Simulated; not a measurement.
# Single-point calculation of Ni

The run: single-point calculation of Ni (P6₃/mmc, 2 atoms in the cell). Method and program: DFT, PBE, plane waves, PAW.

The run did not end well.

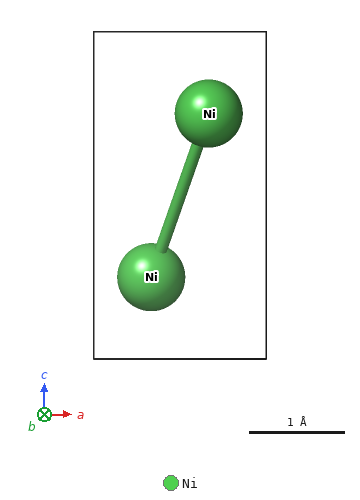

The structure as given in the input (ball-and-stick view of the cell of the calculation, along the b axis). Near neighbours in the crystal (not all of them lie inside the picture): Ni has 12 Ni at 2.10 to 2.11 Å.

**Input**
```yaml
crystal:
  lattice:
    - [2.097622582, 0.0, 0.0]
    - [-1.048811291, 1.8165944436, 0.0]
    - [0.0, 0.0, 3.4452332902]
  atoms:
    - { symbol: Ni, position: [0.3333333333, 0.6666666667, 0.25], spin: 1.0 }
    - { symbol: Ni, position: [0.6666666667, 0.3333333333, 0.75], spin: 1.0 }
  symmetry: { detect: false }
magnetization:
  spin_polarized: true
kpoints:
  mp_grid: { grid: [17, 17, 10] }
scf:
  occupations: { method: methfessel_paxton, width: 0.001 }
hamiltonian:
  xc: pbe
  pseudopotentials: { kind: paw }
output:
  forces: true
  stress: true
  eigenvalues: true
  populations: true
```

Launched with:
```bash
dft run input.yaml --threads 1 --pin off --max-ram 3072MiB --backend cpu --events-out ev --progress --plain --runs-dir out
```

**Output**
```
Engine: dft, aarch64-unknown-linux-gnu
Pseudopotentials: kind: paw
Pseudopotential: Ni, paw, valence charge 18, recommended cutoff 420 eV (normal), Ni.paw
Functional definition: PBE
  parameter kappa = 0.804
  parameter beta = 0.06672455060314922
  exchange = pbe_x(kappa = kappa, mu = beta*pi^2/3)
  correlation = pbe_c(beta = beta)
Crystal: 2 atoms, lattice volume = 13.128 Å³
Basis set: ecut = 420 eV, 251 PW (Γ), exchange–correlation on 30×30×48 points (8 copies of the dense FFT grid, shifted against one another)
Bands: 23, of which v1, the nominal top of the filled ones, is band 18 counted from 1 (17 counted from 0)
Symmetry: 1 space group operations
k-points: 1446 of 2890 (time reversal used)
Non-local potential: Ni, projectors of the file, l = 0: 3, l = 1: 2, l = 2: 3, l = 3: 1
PAW form: soft (Blöchl's): semilocal exchange-correlation on the pseudo side does not see the compensation charge
PAW one-centre angular grid: Ni, 590 points (default); XC on 64 Gauss nodes
Initial density: superposition of atomic densities (chi_scale 0.1, normalization cell)
Starting moments: Σ|m| = 2 μB on 2 of 2 sites
Initial wavefunctions: pseudopotential atomic-orbital guess
Functional: x = pbe(κ = 0.804, μ = 0.2195149727645171), c = pbe(β = 0.06672455060314922)
SCF iter   1: F=—  HF=-11664.671740 eV  |F-HF|=—  |Δ(HF+E_count)|=         —  Δρ=1.04e-1 (↑1.04e-1 ↓9.32e-2)  dr2=2.69e0  dr2_m=4.10e-2  M=1.546 μB ∫|m|=1.582 μB  β_m=0.30  ethr=3.10e-3  ⟨swp⟩=5.3  Hψ=263070  notcnv=0
Mixer restart at iter 1: flushing history
preconditioner: auto → none  [insulator: Δε(μ)=0.003 eV  Ē_g=14.924 eV  σ=0.001 eV  W_gap=0.95  n_scr=2 (ndim 8)  ℏωp=45.8 eV  f_vac=0.000  D(μ)=0.82/eV (n_scr^D=2)  ε∞_Penn≈10.4]
SCF iter   2: F=—  HF=-11667.238770 eV  |F-HF|=—  |Δ(HF+E_count)|=    2.57e0  Δρ=7.04e-2 (↑2.65e-2 ↓7.04e-2)  dr2=2.13e-1  dr2_m=1.89e-1  M=1.255 μB ∫|m|=1.302 μB  β_m=0.27  ethr=3.10e-3  ⟨swp⟩=3.2  Hψ=144168  notcnv=0  defer=2701
SCF iter   3: F=—  HF=-11669.021516 eV  |F-HF|=—  |Δ(HF+E_count)|=    1.78e0  Δρ=4.57e-2 (↑2.38e-2 ↓4.57e-2)  dr2=4.09e-2  dr2_m=1.24e-1  M=1.248 μB ∫|m|=1.298 μB  β_m=0.47  ethr=5.92e-4  ⟨swp⟩=3.0  Hψ=115934  notcnv=0  defer=2635
SCF iter   4: F=—  HF=-11672.799576 eV  |F-HF|=—  |Δ(HF+E_count)|=    3.78e0  Δρ=4.60e-2 (↑1.47e-2 ↓4.60e-2)  dr2=8.62e-2  dr2_m=9.75e-2  M=1.039 μB ∫|m|=1.111 μB  β_m=0.35  ethr=1.14e-4  ⟨swp⟩=3.6  Hψ=151734  notcnv=0  defer=2621
SCF iter   5: F=—  HF=-11673.570139 eV  |F-HF|=—  |Δ(HF+E_count)|=   7.71e-1  Δρ=3.97e-2 (↑2.34e-2 ↓3.97e-2)  dr2=3.93e-1  dr2_m=1.04e-2  M=0.998 μB ∫|m|=1.069 μB  β_m=0.36  ethr=1.14e-4  ⟨swp⟩=3.8  Hψ=159681  notcnv=0  defer=2550
SCF iter   6: F=—  HF=-11673.113706 eV  |F-HF|=—  |Δ(HF+E_count)|=   4.56e-1  Δρ=3.42e-2 (↑1.83e-2 ↓3.42e-2)  dr2=5.56e-2  dr2_m=7.00e-2  M=0.898 μB ∫|m|=0.981 μB  β_m=0.36  ethr=1.14e-4  ⟨swp⟩=4.2  Hψ=163694  notcnv=0  defer=2550
SCF iter   7: F=—  HF=-11673.703466 eV  |F-HF|=—  |Δ(HF+E_count)|=   5.90e-1  Δρ=4.52e-3 (↑2.54e-3 ↓4.52e-3)  dr2=7.07e-4  dr2_m=1.31e-3  M=0.965 μB ∫|m|=1.041 μB  β_m=0.68  ethr=1.14e-4  ⟨swp⟩=3.4  Hψ=127052  notcnv=0  defer=2556
SCF iter   8: F=—  HF=-11673.707641 eV  |F-HF|=—  |Δ(HF+E_count)|=   4.17e-3  Δρ=9.80e-4 (↑9.80e-4 ↓4.41e-4)  dr2=5.91e-5  dr2_m=4.05e-5  M=0.973 μB ∫|m|=1.050 μB  β_m=0.74  ethr=1.96e-6  ⟨swp⟩=3.7  Hψ=159234  notcnv=0  defer=2562
```

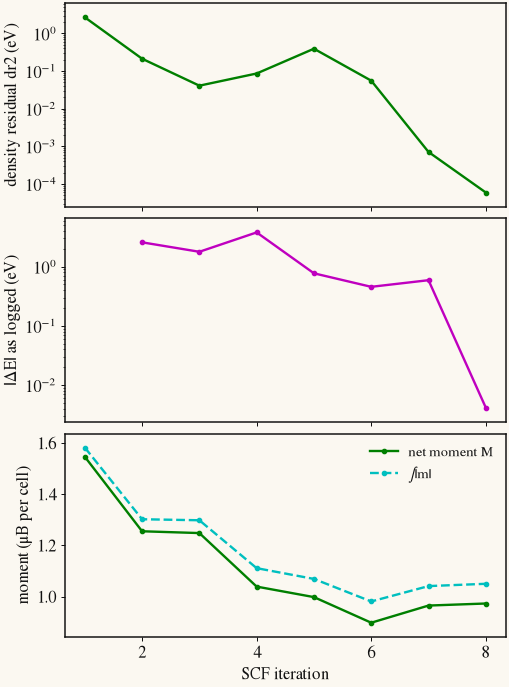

Convergence of the self-consistent field: density residual dr2, size of the energy change and magnetic moment against the SCF iteration. The run ended after 8 iterations. The net moment goes from 1.5 to 1.0 μB per cell.

```
Error: SIGTERM received: cancelled by the caller after 8 completed SCF iterations
```

**Outcome**

| quantity | value |
| --- | --- |
| outcome | stopped at the time limit |
| space group (tolerance 0.01 Å) | P6₃/mmc (194) |
| hardware | 1 thread of Arm Neoverse V1, 24 GiB of memory available, shared host |
| wall time | 2 min |
| peak memory | 1.1 GiB |

Settings chosen away from the usual ones: scf.occupations.method = "methfessel_paxton", scf.occupations.width = 0.001, crystal.symmetry = {"detect": false}. The run was cut off by its time limit, so the output is incomplete. The program warns: cancelled by the caller after 8 completed SCF iterations.
